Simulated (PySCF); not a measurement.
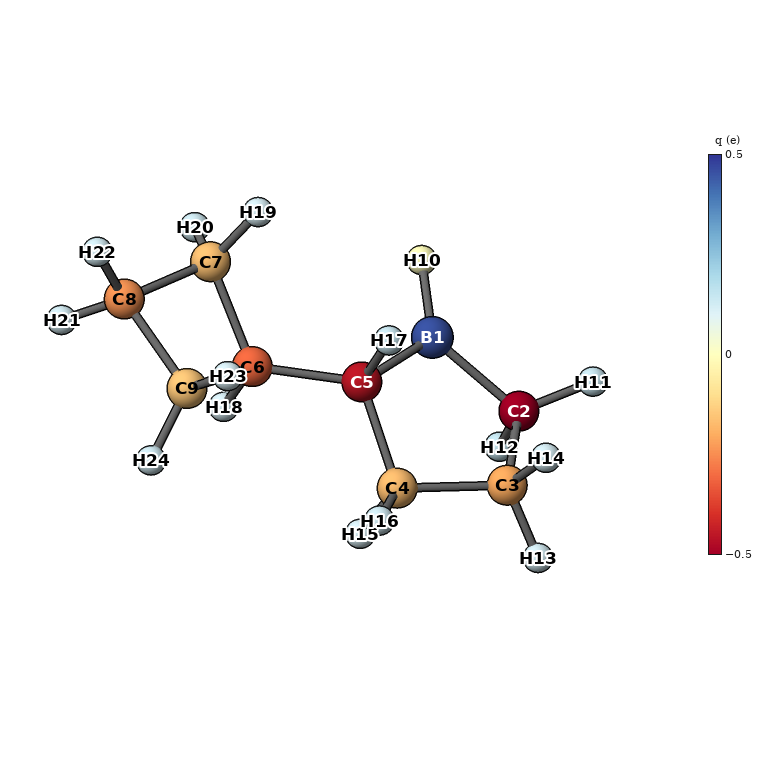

Atoms are coloured by their Mulliken charges. The geometry was computed by an optimisation with PBE0-D3(BJ)/def2-SVP. No frequency run is at hand to confirm it as a minimum. Method: PBE0/pcSseg-1 in chloroform (IEF-PCM) (PySCF 2.14.0).

Which atom carries the highest charge (most positive or least negative)?

B1 (0.45 e).

And the lowest?

C2 (−0.50 e).

Give the Mulliken charges atom by atom.

| atom | value (e) |
| --- | --- |
| B1 | 0.45 |
| C2 | −0.50 |
| C3 | −0.20 |
| C4 | −0.17 |
| C5 | −0.45 |
| C6 | −0.30 |
| C7 | −0.16 |
| C8 | −0.24 |
| C9 | −0.15 |
| H10 | −0.01 |
| H11 | 0.14 |
| H12 | 0.15 |
| H13 | 0.12 |
| H14 | 0.11 |
| H15 | 0.11 |
| H16 | 0.12 |
| H17 | 0.14 |
| H18 | 0.11 |
| H19 | 0.11 |
| H20 | 0.13 |
| H21 | 0.12 |
| H22 | 0.12 |
| H23 | 0.11 |
| H24 | 0.12 |

Mulliken values depend strongly on the basis set and can even reverse the polarity of a bond.

Time and hardware: the PBE0/pcSseg-1 NMR shielding run behind this (24 atoms in its input) needed 43 s on one thread of Arm Neoverse V1, with a peak memory of 1.3 GiB. The host was shared, so the time is rough.
